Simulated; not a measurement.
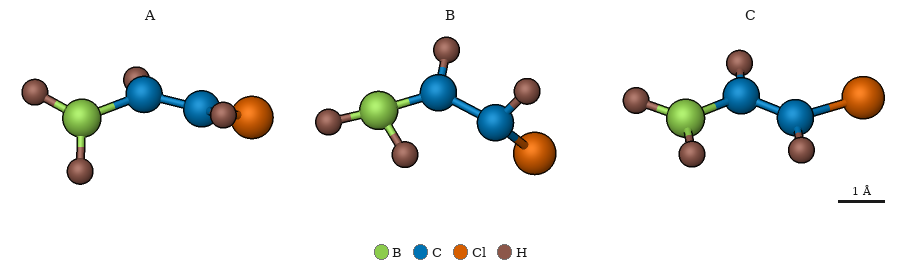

3 geometries from one relaxation of C$_{2}$H$_{4}$BCl, in shuffled order. The picture is a ball-and-stick view, seen at a tilt.

The run was meant to prepare an end point of a later path (hydrogen shift) calculation, from a guessed geometry; whether the relaxed structure still is that end point isn't judged here.

All numbers below come from RKS r2SCAN-D4/6-31G* in the program. Settings: no spin polarisation; force threshold 0.02 eV/Å; at most 50 steps.

Q: Put them in the order of the run, from the start to the converged end.

A: B, A, C. They are steps 0, 6, 15, at +5.921 eV, +0.831 eV relative to the last. Over 15 geometry steps the energy falls by 5.921 eV. The largest force component goes from 3.3 to 0.0032 eV/Å. The largest moves after the best rigid fit, 1.43 Å, are those of Cl and H atoms. By element the largest moves are H 1.43 Å, Cl 1.42 Å, C 0.42 Å, B 0.38 Å. Among the contacts that change: B–C 1.386 → 1.534 Å, C–C 1.489 → 1.347 Å, C–Cl 1.814 → 1.732 Å, B–H 1.145 → 1.198 Å. Among the angles between lasting bonds that change: C–B–H 176.5° → 121.2°, C–B–H 77.0° → 119.1°, B–C–C 131.8° → 117.9°.

The r2SCAN-D4/6-31G* relaxation behind this (8 atoms in its input) took 32 s (wall time) on 2 threads of Arm Neoverse V2, with a peak memory of 0.16 GiB. The command was `dft run input.yaml --threads 2 --pin off --max-ram 3072MiB --backend cpu --events-out ev --progress --plain --runs-dir out`. The host was shared, and the program was a development build.
